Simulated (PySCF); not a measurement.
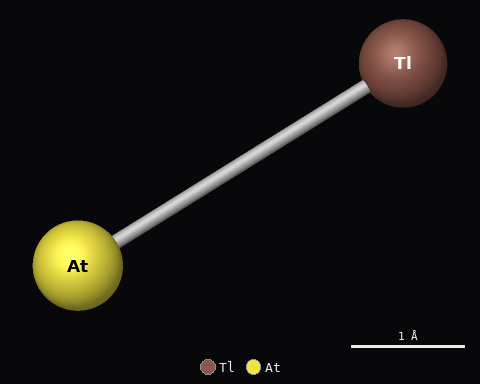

A diatomic species, drawn at its r2SCAN/def2-SVP (UKS) bond length. State: charge +1, doublet. Singly occupied orbitals: π↑. Program: PySCF 2.14.0; Tl def2-SVP with ECP60, At def2-SVP with ECP60; scalar-relativistic core potentials.

Give the equilibrium distance, the harmonic wavenumber and the dissociation energy to ground-configuration atoms with PBE/def2-SVP (UKS); SCS-MP2/def2-SVP (UHF); r2SCAN/def2-SVP (UKS).

The species is TlAt(+).

```json
{"level": "PBE/def2-SVP (UKS)", "r_e (Å)": "3.433", "ω_e (cm⁻¹)": "64", "D_e (eV)": "0.59"}
{"level": "SCS-MP2/def2-SVP (UHF)", "r_e (Å)": "3.583", "ω_e (cm⁻¹)": "52", "D_e (eV)": "0.37"}
{"level": "r2SCAN/def2-SVP (UKS)", "r_e (Å)": "3.428", "ω_e (cm⁻¹)": "64", "D_e (eV)": "0.54"}
```
